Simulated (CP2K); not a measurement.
# GeF3 (SMILES [F][Ge]([F])[F]) at GFN2-xTB

What is the vertical electron affinity of GeF3 at GFN2-xTB? 

The results are computed with CP2K 2026.2.

3 further runs of the same task are left out: 1 that didn't finish, 2 set aside as unsound or not needed.

## (1) The structure to begin with

GeF3: 4 atoms, total charge 0, spin state doublet. SMILES: `[F][Ge]([F])[F]`. Geometry: relaxed at PBE0-D4/def2-TZVP.

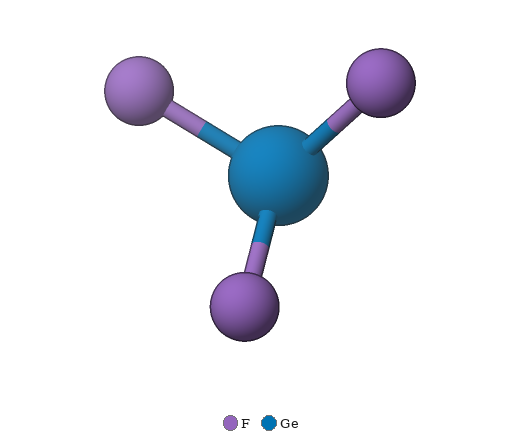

The structure, seen from a chosen angle (fluorine purple, germanium blue).

## (2) Energy and forces at GFN2-xTB

The input, run.inp:

```
&force_eval
 method QUICKSTEP
 &dft
  multiplicity 2
  unrestricted_kohn_sham T
  &qs
   method XTB
   eps_default 1.0E-10
   &xtb
    gfn_type TBLITE
    &tblite
     method GFN2
    &end tblite
    check_atomic_charges F
   &end xtb
  &end qs
  &poisson
   periodic NONE
   poisson_solver ANALYTIC
  &end poisson
  ! self-consistent field
  &scf
   scf_guess ATOMIC
   eps_scf 1.0E-07
   max_scf 150
   added_mos 8
   &diagonalization
    algorithm STANDARD
   &end diagonalization
   &mixing
    method DIRECT_P_MIXING
    alpha 0.4
   &end mixing
   &smear ON
    method FERMI_DIRAC
    electronic_temperature [K] 300
   &end smear
  &end scf
  &print
   &moments
    periodic F
    reference COM
    max_moment 1
   &end moments
   &mo ON
    energies T
    occupation_numbers T
    ndigits 6
    &each
     qs_scf 0
    &end each
    add_last NUMERIC
   &end mo
   &hirshfeld OFF
   &end hirshfeld
  &end print
 &end dft
 &subsys
  ! vacuum box
  &cell
   abc 14.1 14.3 13.9
   periodic NONE
  &end cell
  &coord
   F      8.083050     6.340250     7.889850
   Ge     7.630450     6.587250     6.248350
   F      6.016950     6.009950     6.093950
   F      7.565250     8.290050     6.010150
  &end coord
 &end subsys
 &print
  &forces ON
  &end forces
 &end print
&end force_eval

&global
 project run
 run_type ENERGY_FORCE
 print_level MEDIUM
&end global
```

Started as:

```console
$ OMP_NUM_THREADS=1 cp2k.psmp -i run.inp -o run.out
```

Log:

```text
CP2K| version string:                                       CP2K version 2026.2
 CP2K| Input file name                                                   run.inp

 GLOBAL| Basis set file name                                           BASIS_SET
 GLOBAL| Potential file name                                           POTENTIAL
 GLOBAL| Coordinate file name                                      __STD_INPUT__
 GLOBAL| Method name                                                        CP2K
 GLOBAL| Project name                                                        run
 GLOBAL| Run type                                                   ENERGY_FORCE
 GLOBAL| FFT library                                                       FFTW3
 GLOBAL| Diagonalization library                                       ScaLAPACK
 GLOBAL| Global print level                                               MEDIUM
 GLOBAL| Total number of message passing processes                             1
 GLOBAL| Number of threads for this process                                    1
 GLOBAL| CPU model name                                 Intel(R) Xeon(R) 6975P-C

 CELL| Volume [angstrom^3]:                                          2802.657000
 CELL| Vector a [angstrom]:      14.100     0.000     0.000   |a| =    14.100000
 CELL| Vector b [angstrom]:       0.000    14.300     0.000   |b| =    14.300000
 CELL| Vector c [angstrom]:       0.000     0.000    13.900   |c| =    13.900000
 CELL| Angle (b,c), alpha [degree]:                                    90.000000
 CELL| Angle (a,c), beta  [degree]:                                    90.000000
 CELL| Angle (a,b), gamma [degree]:                                    90.000000
 CELL| Numerically orthorhombic:                                             YES
 CELL| Periodicity                                                          NONE

 GENERATE|  Preliminary Number of Bonds generated:                             0
 GENERATE|  Achieved consistency in connectivity generation.

                  #####   #####        #     #   #     #       #
                 #     # #     #      #    ##### #     #   # #####  ####
                 #     # #           #       #   ###   #       #   #    #
                 #     #  #####     #        #   #  #  #   #   #   ######
                 #   # #       #   #         #   #   # #   #   #   #
                 #    #  #     #  #          #   #  #  # # #   #    #   #
                  #### #  #####  #           #   ###   ##  #   #     ###

                                   GFN2-xTB
                                 Version 0.0

 xTB| Parameter file                                             xTB1_parameters
 xTB| Basis expansion STO-NG                                                   6
 xTB| Basis expansion STO-NG for Hydrogen                                      4
 xTB| Repulsive pair potential accuracy                               0.1000E-09
 xTB| Repulsive enhancement factor                                      0.000000
 xTB| Halogen interaction potential                                            T
 xTB| Halogen interaction potential cutoff radius                         20.000
 xTB| Nonbonded interactions                                                   F
 xTB| vdW potential type:                                              DFTD3(BJ)
 xTB| D3 Dispersion: Parameter                                         dftd3.dat
 xTB| Huckel constants ks kp kd                        1.850     2.250     2.000
 xTB| Huckel constants ksp k2sh                                  2.080     2.850
 xTB| Mataga-Nishimoto exponent                                            2.000
 xTB| Repulsion potential exponent                                         1.500
 xTB| Coordination number scaling kcn(s) kcn(p) kc     0.006    -0.003    -0.005
 xTB| Electronegativity scaling                                           -0.007
 xTB| Halogen potential scaling kxr kx2                          1.300     0.440
 xTB| SCC mixer:                                                       AUTO
 xTB| tblite accuracy:                                                 1.000E+00
 xTB| tblite SCC mixer damping:                                            0.400
 xTB| tblite SCC mixer iterations:                                           250
 xTB| tblite SCC mixer memory:                                               250
 xTB| tblite SCC mixer solver:                                         GVD
 xTB| tblite SCC mixer omega0:                                         1.000E-02
 xTB| tblite SCC mixer min weight:                                     1.000E+00
 xTB| tblite SCC mixer max weight:                                     1.000E+05
 xTB| tblite SCC mixer weight factor:                                  1.000E-02

 ATOMIC KIND INFORMATION

  1. Atomic kind: F                                     Number of atoms:       3

     Orbital Basis Set                                                 F _STO-4G

       Number of orbital shell sets:                                           2
       Number of orbital shells:                                               2
       Number of primitive Cartesian functions:                                8
       Number of Cartesian basis functions:                                    4
       Number of spherical basis functions:                                    4
       Norm type:                                                              3

     AE Potential information for                                       Fluorine
       Gaussian exponent of the core charge distribution:               3.858025
       Electronic configuration (s p d ...):                       2   5   0   0

  2. Atomic kind: Ge                                    Number of atoms:       1

     Orbital Basis Set                                                 Ge_STO-4G

       Number of orbital shell sets:                                           3
       Number of orbital shells:                                               3
       Number of primitive Cartesian functions:                               11
       Number of Cartesian basis functions:                                   10
       Number of spherical basis functions:                                    9
       Norm type:                                                              3

     AE Potential information for                                      Germanium
       Gaussian exponent of the core charge distribution:               1.343725
       Electronic configuration (s p d ...):                       2   2   0   0

 MOLECULE KIND INFORMATION

 All atoms are their own molecule, skipping detailed information

 TOTAL NUMBERS AND MAXIMUM NUMBERS

  Total number of            - Atomic kinds:                                   2
                             - Atoms:                                          4
                             - Shell sets:                                     9
                             - Shells:                                         9
                             - Primitive Cartesian functions:                 35
                             - Cartesian basis functions:                     22
                             - Spherical basis functions:                     21

  Maximum angular momentum of the orbital basis functions:                     2

 MODULE QUICKSTEP: ATOMIC COORDINATES IN ANGSTROM

   Atom Kind Element         X             Y             Z       Z(eff)     Mass
      1    1 F     9      8.083050      6.340250      7.889850   7.0000  18.9984
      2    2 Ge   32      7.630450      6.587250      6.248350   4.0000  72.6400
      3    1 F     9      6.016950      6.009950      6.093950   7.0000  18.9984
      4    1 F     9      7.565250      8.290050      6.010150   7.0000  18.9984

 SCF PARAMETERS         Density guess:                                    ATOMIC
                        --------------------------------------------------------
                        max_scf:                                             150
                        max_scf_history:                                       0
                        max_diis:                                              4
                        --------------------------------------------------------
                        eps_scf:                                        1.00E-07
                        eps_scf_history:                                0.00E+00
                        eps_diis:                                       1.00E-01
                        eps_eigval:                                     1.00E-05
                        --------------------------------------------------------
                        level_shift [a.u.]:                             0.000000
                        added MOs                                         8    8
                        --------------------------------------------------------
                        Mixing method:                           DIRECT_P_MIXING
                        --------------------------------------------------------
                        Smear method:                                FERMI_DIRAC
                        Electronic temperature [K]:                        300.0
                        Electronic temperature [a.u.]:                  9.50E-04
                        Accuracy threshold:                             1.00E-10
                        --------------------------------------------------------
                        No outer SCF

 PW_GRID| Information for grid number                                          1
 PW_GRID| Cutoff [a.u.]                                                      1.0
 PW_GRID| spherical cutoff:                                                   NO
 PW_GRID|   Bounds   1             -6       5                Points:          12
 PW_GRID|   Bounds   2             -7       7                Points:          15
 PW_GRID|   Bounds   3             -6       5                Points:          12
 PW_GRID| Volume element (a.u.^3)   8.756         Volume (a.u.^3)     18913.2672
 PW_GRID| Grid span                                                    FULLSPACE

 POISSON| Solver                                                        ANALYTIC
 POISSON| Periodicity                                                       NONE

 Extrapolation method: initial_guess

 Spin 1

 Number of electrons:                                                         13
 Number of occupied orbitals:                                                 13
 Number of molecular orbitals:                                                21

 Spin 2

 Number of electrons:                                                         12
 Number of occupied orbitals:                                                 12
 Number of molecular orbitals:                                                20

 Number of orbital functions:                                                 21
 Number of independent orbital functions:                                     21

 SCF WAVEFUNCTION OPTIMIZATION

  Step     Update method      Time    Convergence         Total energy    Change
  ------------------------------------------------------------------------------
     1 TBLite/Diag 0.40E+00    0.0     0.76010316        -8.1458392863 -8.15E+00
     2 TBLite/Diag 0.40E+00    0.0     1.03675919       -13.8230620278 -5.68E+00
     3 TBLite/Diag 0.40E+00    0.0     0.25028365       -15.2537855668 -1.43E+00
     4 TBLite/Diag 0.40E+00    0.0     0.34941211       -16.1254101839 -8.72E-01
     5 TBLite/Diag 0.40E+00    0.0     0.03184647       -16.0892030914  3.62E-02
     6 TBLite/Diag 0.40E+00    0.0     0.10951047       -16.1788668346 -8.97E-02
     7 TBLite/Diag 0.40E+00    0.0     0.12272392       -16.2227386839 -4.39E-02
     8 TBLite/Diag 0.40E+00    0.0     0.03494091       -16.2168486982  5.89E-03
     9 TBLite/Diag 0.40E+00    0.0     0.02159818       -16.2208907915 -4.04E-03
    10 TBLite/Diag 0.40E+00    0.0     0.01095951       -16.2220587810 -1.17E-03
    11 TBLite/Diag 0.40E+00    0.0     0.01877461       -16.2232560981 -1.20E-03
    12 TBLite/Diag 0.40E+00    0.0     0.00011698       -16.2232605612 -4.46E-06
    13 TBLite/Diag 0.40E+00    0.0     0.00231990       -16.2232886341 -2.81E-05
    14 TBLite/Diag 0.40E+00    0.0     0.00002043       -16.2232888420 -2.08E-07
    15 TBLite/Diag 0.40E+00    0.0     0.00067738       -16.2232902428 -1.40E-06
    16 TBLite/Diag 0.40E+00    0.0     0.00001697       -16.2232902442 -1.44E-09
    17 TBLite/Diag 0.40E+00    0.0     0.00000069       -16.2232902442  1.19E-12
    18 TBLite/Diag 0.40E+00    0.0     0.00000069       -16.2232902442 -1.26E-12
    19 TBLite/Diag 0.40E+00    0.0     0.00000009       -16.2232902442  0.00E+00

  *** SCF run converged in    19 steps ***

  Core Hamiltonian energy:                                    -16.22615596464973
  Repulsive potential energy:                                   0.01135436420589
  Electrostatic energy:                                        -0.00409178077328
  Self-consistent dispersion energy:                           -0.00148587307229
  Non-self consistent dispersion energy:                        0.00000008090495
  Correction for halogen bonding:                               0.00000000000000
  Electronic entropic energy:                                  -0.00003053054082
  Fermi energy:                                                -0.45359547147568

  Total energy:                                               -16.22329024424900
  Total energy (extrapolated to T->0):                        -16.22327497897859

 MULLIKEN POPULATION ANALYSIS

 # Atom  Element  Kind  Atomic population (alpha,beta)   Net charge  Spin moment
      1   F          1           3.677171     3.494712    -0.171883     0.182458
      3   F          1           3.677179     3.494712    -0.171891     0.182467
      4   F          1           3.677180     3.494712    -0.171892     0.182469
      2   Ge         2           1.966203     1.518131     0.515666     0.448072
 # Total charge and spin        12.997733    12.002267     0.000000

 TB_DIPOLE| Dipole type                                             non-periodic
 TB_DIPOLE| Ref. Point [Bohr]      14.07989892      12.69139435      12.15354647
 TB_DIPOLE| Moment [a.u.]           0.39827620      -0.28536817      -0.40565075
 TB_DIPOLE| Moment [Debye]          1.01231702      -0.72533346      -1.03106125
 TB_DIPOLE| Derivative [a.u.]       0.00000000       0.00000000       0.00000000

 MO| ALPHA EIGENVALUES AND OCCUPATION NUMBERS
 MO|
 MO|  Index      Eigenvalue [a.u.]        Eigenvalue [eV]             Occupation
 MO|      1              -0.873548             -23.770455               1.000000
 MO|      2              -0.858005             -23.347508               1.000000
 MO|      3              -0.858001             -23.347403               1.000000
[... 17 lines of this table left out ...]
 MO|     21               0.736250              20.034382               0.000000
 MO| Sum:                                                              12.997733
 MO| E(Fermi):           -0.453595 a.u.        -12.342960 eV

 MO| BETA EIGENVALUES AND OCCUPATION NUMBERS
 MO|
 MO|  Index      Eigenvalue [a.u.]        Eigenvalue [eV]             Occupation
 MO|      1              -0.861694             -23.447880               1.000000
 MO|      2              -0.846615             -23.037565               1.000000
 MO|      3              -0.846611             -23.037450               1.000000
[... 16 lines of this table left out ...]
 MO|     20               0.746978              20.326311               0.000000
 MO| Sum:                                                              12.002267
 MO| E(Fermi):           -0.453595 a.u.        -12.342960 eV

 ENERGY| Total FORCE_EVAL ( QS ) energy [hartree]            -16.223290244249000

 FORCES| Atomic forces [hartree/bohr]
 FORCES|   Atom     x               y               z               |f|
 FORCES|      1  8.03811045E-04  2.21665042E-04  2.08839374E-02   2.09005763E-02
 FORCES|      2  2.42497846E-02 -1.73735211E-02 -2.47138571E-02   3.87384308E-02
 FORCES|      3 -2.05139200E-02 -3.18540360E-03  2.34722180E-03   2.08920358E-02
 FORCES|      4 -4.53967566E-03  2.03372596E-02  1.48269787E-03   2.08904566E-02
 FORCES| Sum    -1.73472348E-18  6.93889390E-17  1.51788304E-17
 FORCES| Total atomic force                                       7.10509044E-17

 MEMORY| Estimated peak process memory [MiB]                                 189

 -------------------------------------------------------------------------------
 ----                             MULTIGRID INFO                            ----
 -------------------------------------------------------------------------------
 total grid count     :           380              cutoff [a.u.]            1.00

 -------------------------------------------------------------------------------
 -                                                                             -
 -                                T I M I N G                                  -
 -                                                                             -
 -------------------------------------------------------------------------------
 SUBROUTINE                       CALLS  ASD         SELF TIME        TOTAL TIME
                                MAXIMUM       AVERAGE  MAXIMUM  AVERAGE  MAXIMUM
 CP2K                                 1  1.0    0.005    0.005    0.092    0.092
 qs_forces                            1  2.0    0.000    0.000    0.080    0.080
 qs_energies                          1  3.0    0.000    0.000    0.078    0.078
 scf_env_do_scf                       1  4.0    0.000    0.000    0.071    0.071
 scf_env_do_scf_inner_loop           19  5.0    0.004    0.004    0.071    0.071
 qs_scf_new_mos                      19  6.0    0.000    0.000    0.058    0.058
 cp_dbcsr_plus_fm_fm_t               42  7.9    0.000    0.000    0.032    0.032
 calculate_dm_sparse                 40  7.0    0.000    0.000    0.031    0.031
 dbcsr_multiply_generic              42  8.9    0.001    0.001    0.024    0.024
 copy_dbcsr_to_fm                    76  7.4    0.001    0.001    0.014    0.014
 make_m2s                            84  9.9    0.001    0.001    0.013    0.013
 dbcsr_complete_redistribute        159  9.2    0.005    0.005    0.012    0.012
 qs_diis_b_step                      18  7.0    0.000    0.000    0.010    0.010
 eigensolver                         39  7.0    0.001    0.001    0.010    0.010
 cp_fm_syevd                         39  8.0    0.000    0.000    0.007    0.007
 -------------------------------------------------------------------------------

 -------------------------------------------------------------------------------
```

Run time: 1.1 s. Hardware: 1 thread of Intel Xeon 6975P-C (Granite Rapids), shared host; peak memory 0.19 GiB.

[end of part 1 of 2]
